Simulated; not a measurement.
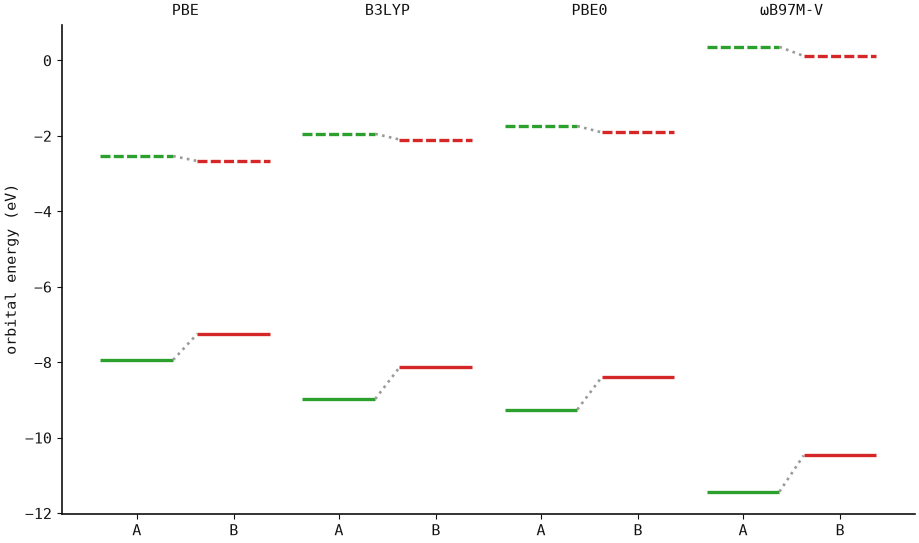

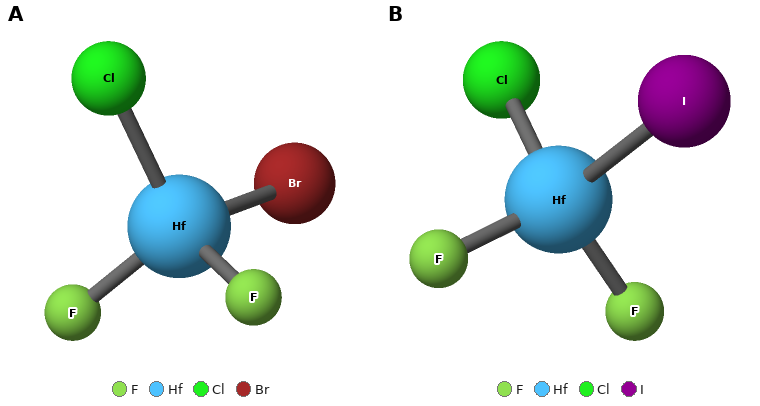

One change: A, HfBrClF₂ (SMILES [F][Hf]([F])([Cl])[Br]), becomes B, HfIClF₂ (SMILES [F][Hf]([F])([Cl])[I]). Br on Hf is replaced by I. HOMO (solid) and LUMO (dashed) computed in def2-TZVPP at PBE0-D4/def2-TZVP geometries, both minima by their frequencies, gas phase. Empty levels above zero depend strongly on the basis.

What does the change do to HOMO and LUMO?

Answer. PBE: the HOMO rises by 0.69 eV, the LUMO falls by 0.13 eV, and the separation goes from 5.40 to 4.58 eV. B3LYP: the HOMO rises by 0.84 eV, the LUMO falls by 0.15 eV, and the separation goes from 7.03 to 6.04 eV. PBE0: the HOMO rises by 0.86 eV, the LUMO falls by 0.17 eV, and the separation goes from 7.51 to 6.49 eV. ωB97M-V: the HOMO rises by 0.96 eV, the LUMO falls by 0.24 eV, and the separation goes from 11.79 to 10.59 eV.

Do the functionals agree on the effect?

Answer. They agree on the direction for both levels; the HOMO shift lies between 0.69 and 0.96 eV and the LUMO shift between −0.24 and −0.13 eV, while the separations themselves differ by up to 6.4 eV between functionals.

Known limits of this run: core potentials past krypton; spin-orbit coupling is left out, and with I and Hf it can shift these values.
